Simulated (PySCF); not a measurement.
# Two runs on CH5BF2SSi

System: CH5BF2SSi.
Method of run A: GIAO PBE0/6-31G* NMR shielding, non-relativistic, gas phase (PySCF 2.14.0).

The geometry comes from this level: PBE0-D3(BJ)/def2-SVP. Text and figures count atoms from 1; the logs count them from 0 in places.

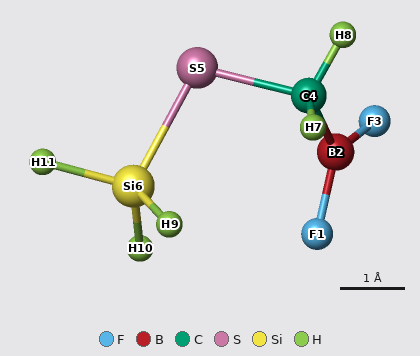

**Figure 1.** The structure as given in the input (ball-and-stick view, seen at a tilt; atoms are numbered from 1 in the order of the input). Bond lengths as drawn: B–C 1.56 Å, B–F 1.32 Å, C–H 1.10 Å, C–S 1.85 Å, H–Si 1.49 Å and S–Si 2.16 Å.

## Input file, run A
```
{"job": {"kind": "nmr", "xc": "PBE0", "basis": "6-31G*", "pop": true}, "charge": 0, "multiplicity": 1}
F     -0.934160     1.726523    -0.164025
B     -1.541616     0.576818    -0.414463
F     -2.460264     0.581718    -1.358562
C     -1.131639    -0.715534     0.353726
S      0.340036    -1.330572    -0.579339
Si     1.855908     0.083716     0.009840
H     -0.869485    -0.552234     1.408832
H     -1.878424    -1.517686     0.284475
H      1.724727     0.347801     1.473822
H      1.786041     1.373539    -0.734518
H      3.143295    -0.600503    -0.297471
```

The first line tells a small driver script what to run in PySCF; the rest is the geometry in Å.

Command:
```bash
OMP_NUM_THREADS=1 python <driver script> task.json out
```

Hardware: 1 CPU thread, shared host.

## Output (run A)
```
coarse grid: 10696 points
cycle   1  E = -952.8649292120  dE =  4.428e-01  |g| = 6.302e-01  |ddm| = 3.086e+00
cycle   2  E = -952.8182274342  dE =  4.670e-02  |g| = 8.530e-01  |ddm| = 1.027e+00
cycle   3  E = -952.9349498687  dE = -1.167e-01  |g| = 4.780e-02  |ddm| = 5.670e-01
cycle   4  E = -952.9353957288  dE = -4.459e-04  |g| = 2.224e-02  |ddm| = 6.726e-02
cycle   5  E = -952.9355277961  dE = -1.321e-04  |g| = 4.404e-03  |ddm| = 2.657e-02
cycle   6  E = -952.9355333593  dE = -5.563e-06  |g| = 1.004e-03  |ddm| = 6.743e-03
final grid: 96160 points
cycle   7  E = -952.8949839527  dE = -2.101e-05  |g| = 7.156e-03  |ddm| = 2.278e-02
cycle   8  E = -952.8949732846  dE =  1.067e-05  |g| = 9.415e-03  |ddm| = 1.793e-02
cycle   9  E = -952.8949987051  dE = -2.542e-05  |g| = 4.702e-04  |ddm| = 1.034e-02
cycle  10  E = -952.8949987545  dE = -4.938e-08  |g| = 1.563e-04  |ddm| = 6.012e-04
cycle  11  E = -952.8949987588  dE = -4.306e-09  |g| = 3.888e-05  |ddm| = 1.467e-04
cycle  12  E = -952.8949987592  dE = -3.986e-10  |g| = 8.404e-06  |ddm| = 5.201e-05
converged SCF energy = -952.8949987592

GIAO shielding tensors (ppm)
atom      isotropic    diamagn.    paramagn.     s11        s22        s33       span
  0 F      278.558     469.904    -191.346    137.044    318.092    380.538    243.494
  1 B       92.115     196.925    -104.810     78.179     94.945    103.220     25.041
  2 F      273.957     465.607    -191.650    131.010    311.437    379.424    248.414
  3 C      183.882     255.855     -71.972    170.942    186.604    194.101     23.159
  4 S      752.214    1057.376    -305.162    618.478    724.537    913.627    295.149
  5 Si     430.203     880.887    -450.683    388.328    417.796    484.487     96.159
  6 H       30.582      31.765      -1.184     25.968     28.668     37.109     11.141
  7 H       30.353      30.260       0.093     25.257     27.494     38.308     13.051
  8 H       27.333      29.753      -2.420     24.303     25.297     32.398      8.096
  9 H       27.195      29.436      -2.241     23.409     26.016     32.161      8.752
 10 H       27.283      28.407      -1.125     23.712     25.010     33.126      9.414
```

For run B the input was changed thus:
```diff
-"basis": "6-31G*"
+"basis": "def2-TZVP"
```

Predict how the results change.

The total energy of run B is 116.0 kcal/mol lower, which measures the change of settings and not a stability. The HOMO goes from −7.10 to −7.26 eV. The LUMO goes from −0.19 to −0.58 eV. Of all shieldings, the largest change is that of S5, by −54.0 ppm. The SCF takes 13 iterations against 12. The basis functions go from 102 to 228.

## Output (run B)
```
coarse grid: 10696 points
cycle   1  E = -953.0128946755  dE =  4.317e-01  |g| = 6.370e-01  |ddm| = 2.547e+00
cycle   2  E = -952.9601431218  dE =  5.275e-02  |g| = 9.045e-01  |ddm| = 7.337e-01
cycle   3  E = -953.0778270090  dE = -1.177e-01  |g| = 5.183e-02  |ddm| = 3.969e-01
cycle   4  E = -953.0782133211  dE = -3.863e-04  |g| = 2.823e-02  |ddm| = 5.483e-02
cycle   5  E = -953.0783977054  dE = -1.844e-04  |g| = 6.226e-03  |ddm| = 2.278e-02
cycle   6  E = -953.0784076908  dE = -9.985e-06  |g| = 1.769e-03  |ddm| = 5.882e-03
final grid: 96160 points
cycle   7  E = -953.0797741198  dE = -1.008e-04  |g| = 9.575e-03  |ddm| = 4.544e-02
cycle   8  E = -953.0797578492  dE =  1.627e-05  |g| = 1.212e-02  |ddm| = 1.432e-02
cycle   9  E = -953.0797924240  dE = -3.457e-05  |g| = 8.202e-04  |ddm| = 8.887e-03
cycle  10  E = -953.0797925969  dE = -1.729e-07  |g| = 3.290e-04  |ddm| = 7.475e-04
cycle  11  E = -953.0797926166  dE = -1.972e-08  |g| = 8.972e-05  |ddm| = 2.036e-04
cycle  12  E = -953.0797926178  dE = -1.235e-09  |g| = 1.661e-05  |ddm| = 5.336e-05
cycle  13  E = -953.0797926179  dE = -6.457e-11  |g| = 3.386e-06  |ddm| = 1.520e-05
converged SCF energy = -953.0797926179

GIAO shielding tensors (ppm)
atom      isotropic    diamagn.    paramagn.     s11        s22        s33       span
  0 F      259.996     466.373    -206.377    122.260    294.332    363.396    241.136
  1 B       80.117     199.322    -119.205     63.825     83.467     93.059     29.233
  2 F      266.569     463.989    -197.420    125.236    308.903    365.569    240.333
  3 C      175.202     244.690     -69.488    161.407    178.968    185.231     23.824
  4 S      698.226    1055.329    -357.103    553.617    667.857    873.205    319.589
  5 Si     377.630     880.788    -503.158    329.113    364.107    439.669    110.556
  6 H       29.807      30.221      -0.413     25.227     27.675     36.521     11.294
  7 H       29.733      29.008       0.725     24.789     27.088     37.321     12.532
  8 H       26.651      29.654      -3.003     23.692     24.478     31.781      8.089
  9 H       26.476      29.505      -3.029     22.812     25.184     31.433      8.621
 10 H       26.575      28.538      -1.964     23.053     24.395     32.276      9.223
```

## The two runs side by side

| quantity | run A | run B |
| --- | --- | --- |
| outcome | converged | converged |
| total energy (hartree) | −952.894999 | −953.079793 |
| HOMO (eV) | −7.10 | −7.26 |
| LUMO (eV) | −0.19 | −0.58 |
| dipole moment (D) | 1.60 | 1.62 |
| shielding of F1 (ppm) | 278.6 | 260.0 |
| shielding of B2 (ppm) | 92.1 | 80.1 |
| shielding of F3 (ppm) | 274.0 | 266.6 |
| shielding of C4 (ppm) | 183.9 | 175.2 |
| shielding of S5 (ppm) | 752.2 | 698.2 |
| shielding of Si6 (ppm) | 430.2 | 377.6 |
| shielding of H7 (ppm) | 30.6 | 29.8 |
| SCF iterations | 12 | 13 |
| basis functions | 102 | 228 |
| wall time (shared host) | 9.4 s | 30 s |

Hardware used for the timed runs behind this: one thread of Arm Neoverse V1. The machines were shared with other jobs.
